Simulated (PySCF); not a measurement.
**WF (charge −1, quintet): density, localisation and related maps**

```xyz
2

W     0.0000    0.0000   -0.1818
F     0.0000    0.0000    1.7602
```

⟨S²⟩ = 6.09, above the pure value of 6.00; core potentials replace the inner electrons of W.

Level of theory: PBE0/def2-TZVPPD, non-relativistic Hamiltonian with scalar-relativistic core potentials where named, at a bond length of 1.942 Å (PySCF 2.14.0).

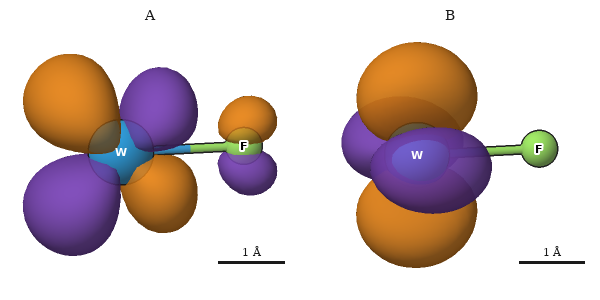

Figure 1. Two frontier α-spin orbitals, each drawn at the value that holds 80 % of its norm (orange and purple are the two phases), in no order; of a degenerate pair one member is drawn.

**Label each orbital by symmetry, say whether it is occupied, and order them by energy.**

Orbital B: δ, occupied in this spin, −0.30 eV; almost wholly on W.
Orbital A: π, occupied in this spin, 0.06 eV; mainly on W (95 %).

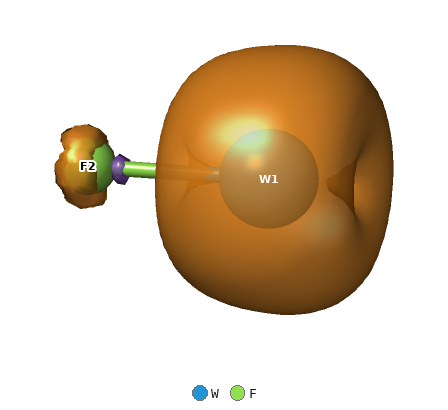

Figure 2. Isosurfaces of the spin density (α minus β) at +0.1 (orange) and −0.1 e/Å³ (purple), seen from one side.

**Which atoms carry the spin?**

The unpaired spin (4 electrons) lies mostly on W1 (about 3.9) and F2 (about 0.1), in electrons by Hirshfeld's partition.

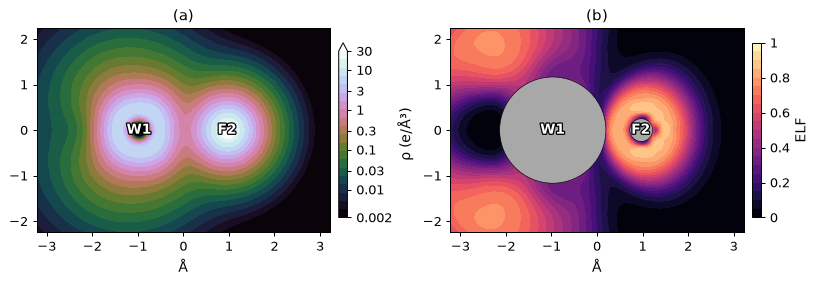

Figure 3. (a) electron density; (b) ELF on a plane that holds the molecular axis. Grey discs cover the atomic cores in the ELF map.

**Read the bonding off the picture.**

The plane passes through W and F nuclei. W–F (1.94 Å): ρ at the midpoint is about 0.84 e/Å³; the ELF peaks at about 0.85 in the valence shell of F, 0.5 Å from its nucleus, and drops to about 0.15 between the two atoms.
